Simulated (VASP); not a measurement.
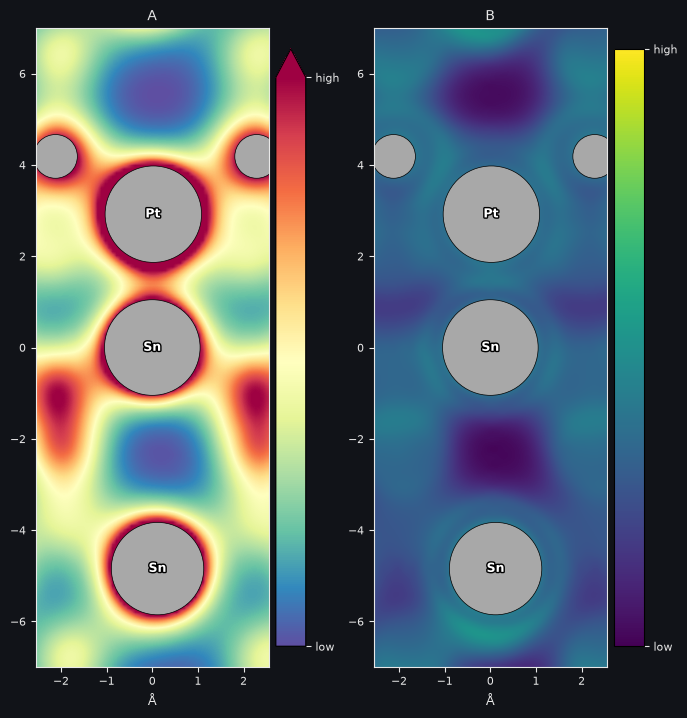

Sn₂Pt (distorted or defective cell): 2 fields on the (100) plane of the calculation cell, with unlabelled colour scales. Grey discs cover the atomic cores.

Not relaxed (largest force 1.7 eV/Å).

The calculation used VASP Kohn-Sham DFT of a periodic cell, PBE, VASP PAW PBE potentials, recommended in VASP 6.6.1.

**The panels show electron localisation function and valence pseudo-density in some order. Assign them.**

Panel A: valence pseudo-density. Panel B: electron localisation function.

Time and hardware: the PBE single point behind this (9 atoms in its input) took 2.4 min (wall time) on one MPI rank of Intel Xeon Platinum 8488C (Sapphire Rapids). The host was shared with other jobs, which can slow a run.
